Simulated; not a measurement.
# BH3Mg: what the fields show

```xyz
5

B     0.4476   -0.6225   -0.1310
Mg    0.0056    1.5919   -0.4796
H     0.3660   -1.1567    0.9443
H     0.7870   -1.3794   -1.0029
H    -0.3259    3.2533   -0.7410
```

Geometry: PBE0-D4/def2-TZVP.

The calculation used RKS PBE0-D4/def2-TZVPP.

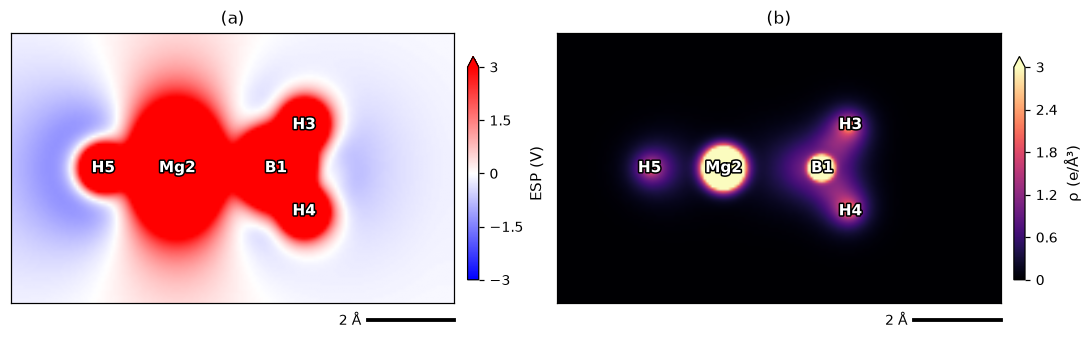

Figure 1. (a) molecular electrostatic potential; (b) electron density on the molecular plane.

Read the bonding off the picture.

Answer. The section cuts through B, Mg and H sites.
Mg–B (2.28 Å): ρ is about 0.4 e/Å³ halfway.
B–H (1.20 Å): the density is about 1.2 e/Å³ at the midpoint.
Mg–H (1.71 Å): ρ at the midpoint is about 0.37 e/Å³.
In this plane, outside the dense part of the molecule, the potential is most negative (−1.3 V) near H5.

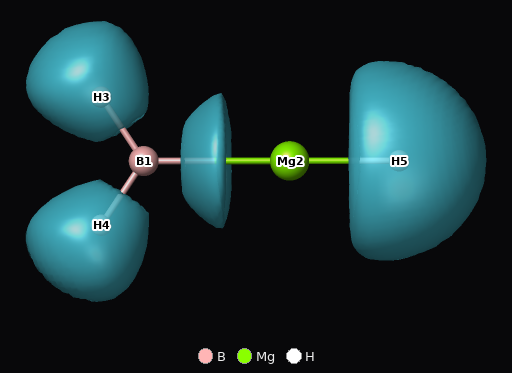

Figure 2. Isosurface of the electron localisation function at 0.9 (cyan), seen across its widest extent. Core shells and regions of very low density are left out.

Describe the localisation domains.

Answer. The ELF exceeds this value in three regions around hydrogen nuclei and one lobe of the valence shell of B pointing towards Mg (polar bonds).


Mg–B (2.28 Å): the ELF peaks at about 1 in the valence shell of B, 0.9 Å from its nucleus, and is about 0.95 at the midpoint. B–H (1.20 Å): the ELF climbs to about 1 towards the hydrogen, as it does in any bond to H; a covalent bond by its length.

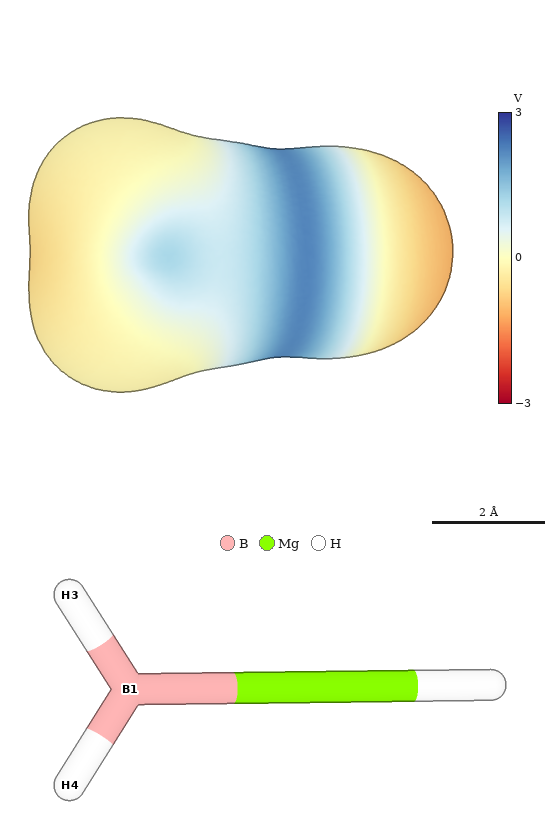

Figure 3. The electrostatic potential painted on the density surface at 0.001 e/bohr³, seen at a tilt; red is negative and blue positive. The bare structure is drawn below in the same view.

Which sites attract a positive test charge, and which a negative one?

Answer. A positive charge is drawn to the negative regions and a negative charge to the positive ones. The most negative region (about −1.1 V) lies over H5, the most positive (about +2.2 V) over Mg2.

Run time: the PBE0-D4/def2-TZVPP run behind this (5 atoms in its input) took 0.7 s of wall time on 2 threads of Arm Neoverse V2. Command: `dft run in.yaml --threads 2 --pin off --events-out ev --progress --plain --max-ram 4352MiB`. The host was shared with other jobs. The program was a development build.
